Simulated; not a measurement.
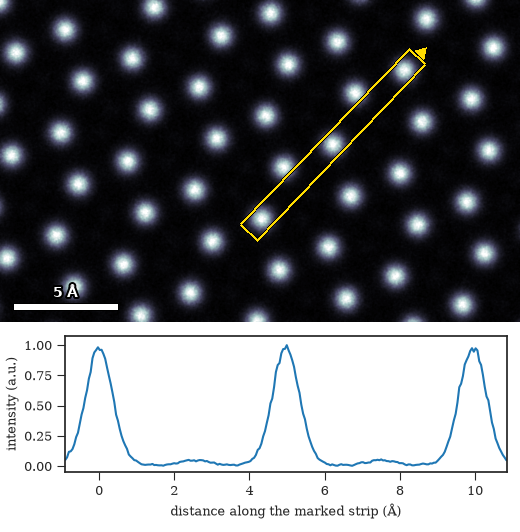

HAADF-like image of SmO (Cmcm, No. 63) along [001]. Simulation: incoherent imaging, intensity Z^1.7 per atom, probe width 0.83 Å, thin sample. The probe carries 25 % of its weight in a tail 2.5 times as wide. Shot noise was added. Structure: the input geometry of an electronic-structure calculation (not necessarily at equilibrium); the starting structure was generated, so it need not be a known form of this composition.

```cif
data_structure
_symmetry_space_group_name_H-M 'Cmcm'
_symmetry_Int_Tables_number 63
_cell_length_a 3.5180
_cell_length_b 9.2965
_cell_length_c 3.4665
_cell_angle_alpha 90.000
_cell_angle_beta 90.000
_cell_angle_gamma 90.000
_cell_volume 113.37
loop_
_atom_site_label
_atom_site_type_symbol
_atom_site_symmetry_multiplicity
_atom_site_Wyckoff_symbol
_atom_site_fract_x
_atom_site_fract_y
_atom_site_fract_z
_atom_site_occupancy
Sm1 Sm 4 c 0.00000 0.14525 0.75000 1
O1 O 4 c 0.00000 0.43600 0.75000 1
```

The curve is the intensity along the marked strip, in the direction of its arrowhead, with zero distance at the first column. Brightness is counted from the darkest point of the image.

Q: Assign the peaks of the line profile.

A:
```
position (Å)  atoms per repeat along the beam  height (% of the highest)
         0.0                             1 Sm                        100
         5.0                             1 Sm                        100
         9.9                             1 Sm                        100
```

The PBEsol cell relaxation behind this (4 atoms in its input) was stopped at its time limit after 5.2 min of wall time on 4 threads (processor not recorded). The program was a development build.
